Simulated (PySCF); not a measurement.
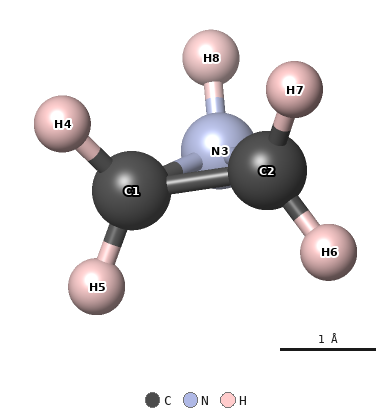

The structure as given in the input (ball-and-stick view, seen at a tilt; atoms are numbered from 1 in the order of the input). Bond lengths as drawn: C–C 1.48 Å, C–H 1.08 Å, C–N 1.44 Å and H–N 1.02 Å.

# Single-point calculation, with input and output: C₂H₅N

The run: single-point calculation of C₂H₅N (aziridine), SMILES C1CN1. Method and program: B2PLYP/def2-SVPD, RKS (PySCF 2.14.0).

The geometry comes from this level: GFN2-xTB.

**Input file (job.py)**
```python
from pyscf import gto, dft, mp

molecule = gto.M(
    atom='geometry.xyz',
    max_memory=1860,
    spin=0,
    basis='def2-svpd',
    charge=0,
    verbose=3,
)

ks = dft.RKS(molecule)
ks.xc = '0.53*HF + 0.47*B88, 0.73*LYP'
ks.conv_tol = 1e-10
ks.grids.level = 5
ks.kernel()
if not ks.converged:
    ks = ks.newton().run(ks.mo_coeff, ks.mo_occ)

pt = mp.MP2(ks, frozen=3).run()
energy = ks.e_tot + 0.27 * pt.e_corr
print('PT2 part  %.8f' % (0.27 * pt.e_corr))
print('Final energy', energy)
```

**File geometry.xyz**
```
8

C     -0.440320     0.368180    -0.532490
C      0.705550     0.036090     0.338370
N     -0.631410    -0.384560     0.684110
H     -0.530100    -0.127020    -1.492860
H     -0.842500     1.371820    -0.509460
H      1.116380     0.804500     0.978980
H      1.429340    -0.695250    -0.003690
H     -0.806940    -1.373750     0.537050
```

Run on 1 thread of Intel Xeon @ 2.50GHz (Skylake/Cascade Lake), 189 GiB of memory available, shared host.

Launch command:
```bash
OMP_NUM_THREADS=1 python job.py
```

**Output**
```
converged SCF energy = -133.531563254215
E(RMP2) = -134.100089411809  E_corr = -0.568526157593984
E(SCS-RMP2) = -134.094174957854  E_corr = -0.562611703638904
PT2 part  -0.15350206
Final energy -133.6850653167655
```

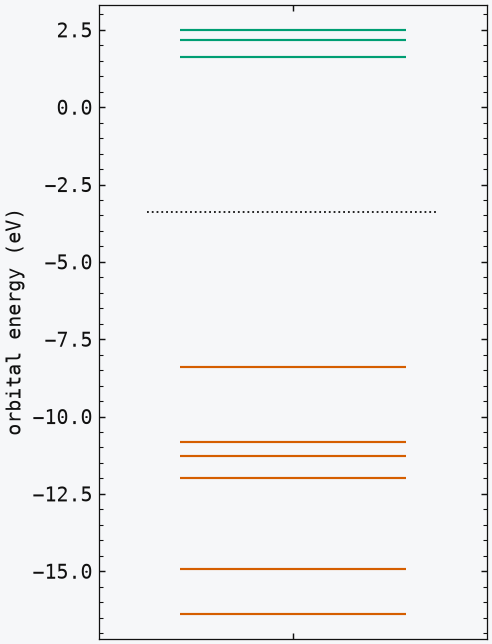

Orbital energies near the frontier; the dotted line parts filled from empty levels, and levels within 0.02 eV of each other stand side by side. Highest filled −8.41 eV, lowest empty 1.63 eV, 10.04 eV apart.

**Results in brief**

| quantity | value |
| --- | --- |
| outcome | converged |
| total energy | −133.685065 hartree |
| SCF energy | −133.531563 hartree |
| basis functions | 100 |
| HOMO | −8.42 eV |
| LUMO | 1.63 eV |
| dipole moment | 1.65 D |
| wall time | 46 s |
| peak memory | 0.49 GiB |
